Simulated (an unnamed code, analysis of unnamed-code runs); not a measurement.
# V_Si-V_Si (0) in a 64-atom cell of Si (Fd-3m), part 2 of 2

One charge state (0) of a complex in Si (Fd-3m), run in a cell of 64 host atoms with 2 Si taken out.

unnamed code; plane-wave PAW DFT, HSE06; relaxation and single points of a defect supercell.

So far: The starting structure; Relaxation, HSE06.

In doubt: the hybrid run may have settled on a false gap or state (step 2), so the values of those runs are not to be relied on; a hybrid run on one k-point, which bears on gaps, levels and energies.

## (2) Relaxation, HSE06 (continued)

Level of this step: plane-wave PAW DFT, HSE06; relaxation of all atoms of a defect supercell (unnamed code).

Relaxation path:

| step | energy less that of the first step (eV) | largest force component (eV/Å) |
| --- | --- | --- |
| 1 | 0.0000 | 1.3570 |
| 2 | -1.1657 | 0.4078 |
| 3 | -1.1585 | 0.3523 |
| 4 | -1.2627 | 0.0389 |
| 5 | -1.2649 | 0.0229 |
| 6 | -1.2658 | 0.0074 |

Relaxation step 3 was tried and not accepted.

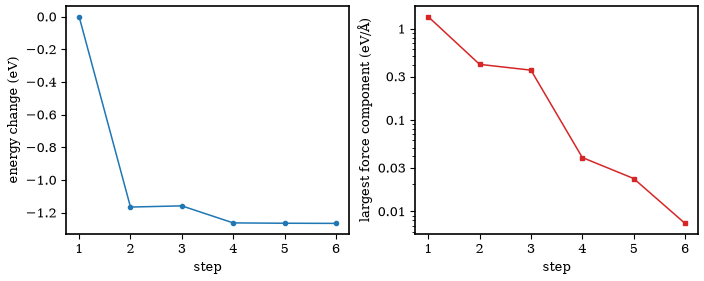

Energy and largest force along the relaxation.

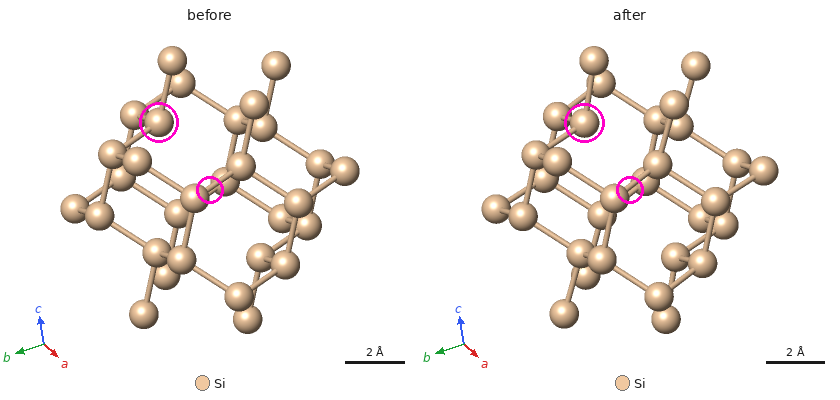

Before and after: the atoms that start within 5 Å of the centre. Si26, which moves most, is ringed if it is among them. A ring with no atom in it marks the empty centre.

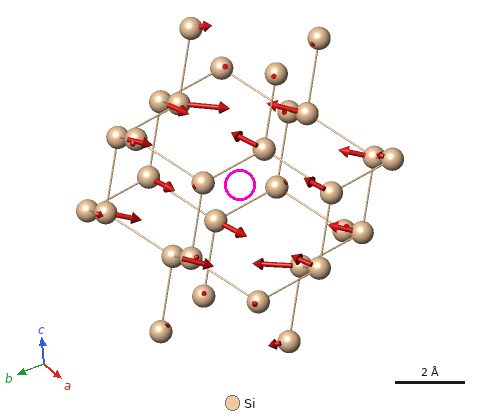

Displacements in the relaxation from the typed sites near the centre, exaggerated, the mean shift taken out; the longest in the cell stands for 0.19 Å. A ring marks the centre wherever it is empty.

The atoms that moved most (Å, from the sites as typed, ahead of the random displacement, the mean shift of all atoms taken out):

| atom | dx | dy | dz | length |
| --- | --- | --- | --- | --- |
| Si26 | 0.059 | -0.171 | -0.059 | 0.190 |
| Si37 | -0.056 | 0.162 | 0.048 | 0.178 |
| Si12 | -0.032 | 0.104 | 0.093 | 0.143 |
| Si22 | 0.091 | -0.102 | -0.033 | 0.141 |
| Si41 | -0.087 | 0.100 | 0.035 | 0.137 |
| Si59 | 0.035 | -0.092 | -0.081 | 0.127 |
| Si27 | 0.080 | -0.085 | -0.020 | 0.118 |
| Si7 | -0.022 | 0.084 | 0.080 | 0.118 |

The largest force component ends at 0.0074 eV/Å, within the tolerance of 0.01 eV/Å. The energy fell by 1.27 eV, counted from the randomly displaced start.

Neighbours of the ideal centre at the end:

| atom | distance (Å) |
| --- | --- |
| Si26 | 2.846 |
| Si37 | 2.852 |
| Si12 | 2.890 |
| Si41 | 2.896 |
| Si22 | 2.897 |
| Si59 | 2.907 |
| Si7 | 3.906 |
| Si44 | 3.906 |
| Si43 | 3.909 |
| Si27 | 3.913 |
| Si33 | 3.914 |
| Si28 | 3.915 |
| Si30 | 3.917 |
| Si56 | 3.919 |

## (3) Single point

This run also reports how far each state near the gap is spread.

The input, q0.point/input.yaml:

```yaml
crystal:
  checkpoint: "../q0.relax_smeared.run"
  host: checkpoint
basis:
  ecutwfc: 420
  xc_grid: 2
hamiltonian:
  xc: hse06
kpoints:
  mp_grid: { grid: [1, 1, 1] }
scf:
  occupations: { method: fermi_dirac, width: 0.01 }
  max_iter: 100
output:
  forces: true
  eigenvalues: true
  charged_corrections:
    epsilon: 13.23
    static_epsilon: 13.23
    defect_position: [0.4375, 0.4375, 0.5625]
  eigenstates: { localisation: true }
  populations: true
  write_density: true
  write_potential: true
  volumetric_format: npy
checkpoint:
  read: "../q0.relax_smeared.run"
  write: "../q0.point.run"
  compress: false
  write_wavefunctions: false
  write_every: 100000
```

The run is started by

```
> dft run input.yaml --threads 4 --pin off --max-ram 11304MiB --backend cpu --events-out ev --progress --plain --runs-dir out
```

Numbers of over 12 decimals in the logs are rounded to 6 here.

The program printed:

```text
[...]
crystal.checkpoint: the structure is that of <dir>, a `relax` run, at its step 6: its result, under hse06 at a charge of 0 e; 62 atoms read, 0 with a starting moment; crystal.structure_sha256 for this input is
[...]
Crystal: 62 atoms, lattice volume = 1282.799 Å³
Basis set: ecut = 420 eV, 25173 PW (Γ), exchange–correlation on 150×150×150 points (8 copies of the dense FFT grid, shifted against one another)
Bands: 186, of which v1, the nominal top of the filled ones, is band 124 counted from 1 (123 counted from 0)
Symmetry: 1 space group operations
[...]
k-points: 1
[...]
Stability of the state it starts from, as read at its close in the unpolarized treatment: not read, because the functional holds exact exchange (a hybrid, or Hartree-Fock), whose exchange loop this test does not read (fock_operator)
[...]
Frozen-core exchange: fock
[...]
SCF iter   3: F=-39439.086437 eV  HF=-39439.086437 eV  |F-HF|=5.75e-10  |Δ(HF+E_count)|=   4.44e-8  Δρ=2.99e-7  dr2=2.66e-9  ethr=1.00e-12  ⟨swp⟩=4.0  Hψ=712  notcnv=0
SCF 1 converged in 3 iterations: F = -39439.086437 eV  dr2 = 2.66e-9
[...]
hybrid outer 1: dexx = +1.139e-9 eV, tail = 3.28e-9 eV
[...]
SCF iter   1: F=—  HF=-39439.086437 eV  |F-HF|=—  |Δ(HF+E_count)|=         —  Δρ=3.05e-7  dr2=1.81e-9  ethr=6.60e-12  ⟨swp⟩=9.0  Hψ=564  notcnv=0
[...]
SCF iter   4: F=-39439.086437 eV  HF=-39439.086437 eV  |F-HF|=2.04e-10  |Δ(HF+E_count)|=  6.55e-11  Δρ=7.65e-8  dr2=2.94e-10  ethr=1.00e-12  ⟨swp⟩=2.0  Hψ=310  notcnv=0
SCF 2 converged in 4 iterations: F = -39439.086437 eV  dr2 = 2.94e-10
[...]
Free energy (F): -39439.086437 eV
[...]
Internal energy: -39439.086437 eV  (E = F + TS)
E sigma→0 (E₀):  -39439.086437 eV
Entropy (-TS):   -0.000000 eV (-0.000 meV/atom)
Fermi energy:    6.140848 eV
[...]
--- Forces (eV/Å), atoms counted from 1 ---
  atom   1  Si    -0.00033929     0.00005641     0.00050535
  atom   2  Si    -0.00022943    -0.00080484    -0.00050912
  [... 4 atoms left out ...]
  atom   7  Si    -0.00185264     0.00251913     0.00133543
  [... 4 atoms left out ...]
  atom  12  Si    -0.00295744    -0.00688418    -0.00735946
  [... 9 atoms left out ...]
  atom  22  Si    -0.00492687     0.00429624    -0.00363508
  [... 3 atoms left out ...]
  atom  26  Si     0.00062070     0.00129847     0.00189308
  atom  27  Si     0.00063627    -0.00174086    -0.00120201
  [... 9 atoms left out ...]
  atom  37  Si    -0.00119085     0.00602424     0.00564851
  [... 3 atoms left out ...]
  atom  41  Si     0.00169282    -0.00424368     0.00261245
  [... 1 atom left out ...]
  atom  43  Si     0.00156140    -0.00118962    -0.00129394
  atom  44  Si     0.00028745     0.00083331    -0.00050696
  [... 14 atoms left out ...]
  atom  59  Si     0.00098749    -0.00435350    -0.00351958
  [... 3 atoms left out ...]
  max |Σ_I F_I| component: 1.24e-5 eV/Å
--- Band table (eV) ---
[...]
--- Löwdin populations: 62 sites ---
  site symbol       q [e]
     0     Si      3.9584
     1     Si      3.9492
  [... 4 atoms left out ...]
     6     Si      3.9506
  [... 4 atoms left out ...]
    11     Si      4.0395
  [... 9 atoms left out ...]
    21     Si      4.0354
  [... 3 atoms left out ...]
    25     Si      3.9292
    26     Si      3.9505
  [... 9 atoms left out ...]
    36     Si      3.9285
  [... 3 atoms left out ...]
    40     Si      4.0356
  [... 1 atom left out ...]
    42     Si      3.9512
    43     Si      3.9504
  [... 14 atoms left out ...]
    58     Si      4.0384
  [... 3 atoms left out ...]
  spilling = 0.009836 (of n_electrons = 248.000000)
```

It took 62 s on 4 threads of Arm Neoverse V1, shared host; peak memory 2.2 GiB; 3.9 min of CPU time.

The column dr2 measures how far the density is from self-consistency, as an energy; F and HF (Harris–Foulkes) agree once it is small.

States next to the filling edge at the first k-point, on the run's own zero (eigenstates.tsv). The participation number counts the atoms that a state is spread over, of 62; bands count from 0.

| spin | band | energy (eV) | occupation | participation | largest share on | share |
| --- | --- | --- | --- | --- | --- | --- |
| both | 118 | 4.298 | 2.00 | 47.5 | Si13 | 0.03 |
| both | 119 | 4.339 | 2.00 | 43.8 | Si44 | 0.04 |
| both | 120 | 5.191 | 2.00 | 51.6 | Si59 | 0.03 |
| both | 121 | 5.199 | 2.00 | 51.6 | Si31 | 0.03 |
| both | 122 | 5.446 | 2.00 | 60.6 | Si8 | 0.02 |
| both | 123 | 5.980 | 2.00 | 15.4 | Si59 | 0.12 |
| both | 124 | 6.302 | 0.00 | 17.7 | Si37 | 0.14 |
| both | 125 | 6.899 | 0.00 | 22.9 | Si59 | 0.10 |
| both | 126 | 6.907 | 0.00 | 43.0 | Si26 | 0.07 |
| both | 127 | 6.982 | 0.00 | 51.5 | Si59 | 0.04 |
| both | 128 | 6.987 | 0.00 | 58.2 | Si39 | 0.03 |

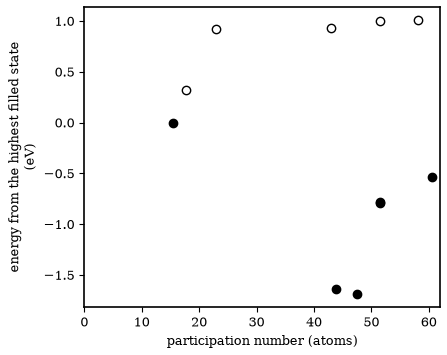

States next to the filling edge at the first k-point: energy against spread. Filled marks are occupied, open marks empty.

Under HSE06 at the zone centre alone, the highest filled state is spread over 15 of 62 atoms, and the lowest empty one, 0.32 eV above it, is spread over 18 of 62 atoms.

Löwdin populations of the atoms near the centre, and their excess over far atoms of the same element, which can also hold differences between inequivalent host sites (the log counts sites from 0):

| atom | distance from the centre (Å) | electrons | excess |
| --- | --- | --- | --- |
| Si26 | 2.85 | 3.929 | -0.026 |
| Si37 | 2.85 | 3.929 | -0.027 |
| Si12 | 2.89 | 4.040 | 0.084 |
| Si41 | 2.90 | 4.036 | 0.080 |
| Si22 | 2.90 | 4.035 | 0.080 |
| Si59 | 2.91 | 4.038 | 0.083 |
| Si7 | 3.91 | 3.951 | -0.005 |
| Si44 | 3.91 | 3.950 | -0.005 |

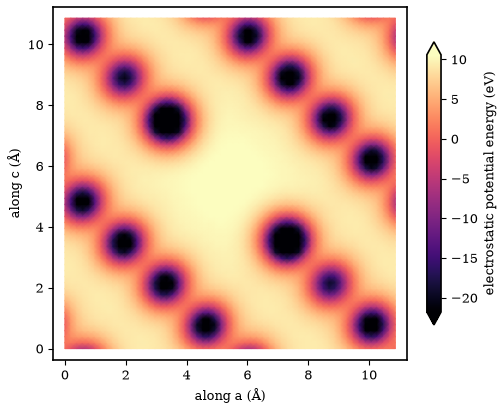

Electrostatic potential energy in the ac plane at fractional y = 0.438, through the centre. With pseudopotentials it is smooth inside the atoms' cores, unlike the true potential.

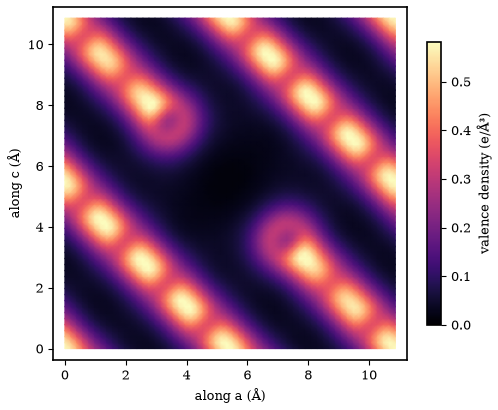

Valence density in the ac plane at fractional y = 0.438, through the centre. It is the smooth field of the valence electrons, not physical close to the nuclei.

## (4) Results

* charge: 0
* total moment: none, the run has no spin polarisation
* energy over the lowest state of this charge, uncorrected: 0.19 eV
* energy gained in the first finished relaxation of this state as set up: 1.27 eV, from the randomly displaced start
* largest displacement from the ideal sites: 0.19 Å
* atoms nearest to the centre: Si 2.85, Si 2.85, Si 2.89, Si 2.90, Si 2.90, Si 2.91 Å
* highest filled state at the first k-point: spread over 15 of 62 atoms
* lowest empty state at the first k-point: 0.32 eV above it, spread over 18 of 62 atoms

What this shows: At charge 0 the cell relaxes by 1.27 eV from its start (a figure that depends in part on that start) in its first finished relaxation; after the last one (HSE06) atoms stand up to 0.19 Å from the ideal sites; at the first k-point the highest filled state is spread over 15 of 62 atoms and the lowest empty one lies 0.32 eV above it. Another run of this charge, with another spin or start, lies 0.19 eV lower under HSE06 at the zone centre alone, a margin that sampling or further relaxation can turn. The energy fell by 1.266 eV from the randomly displaced start; against the sites as typed, Si26 ends farthest off, by 0.19 Å, once the mean shift is taken out. Keep in mind: sampling at the zone centre alone can move energies of charged and open-shell states by tenths of an eV or more in cells of this size.

[Logs are printed without paths, hosts, clocks, repeated set-up lines and the standing remarks that a program may print on its own settings, such as how far it seeks lower states.]

[Hosts, paths, dates, database ids (printed as entryN), source tags and the programs' standing remarks are cut or masked in the printed files.]

[A defect's name tells the site on which it was built; relaxed atoms can leave that site.]

[For some hosts the program warned that the k-mesh of the response run may be too coarse for force constants and the static dielectric constant; such warnings are not shown here.]
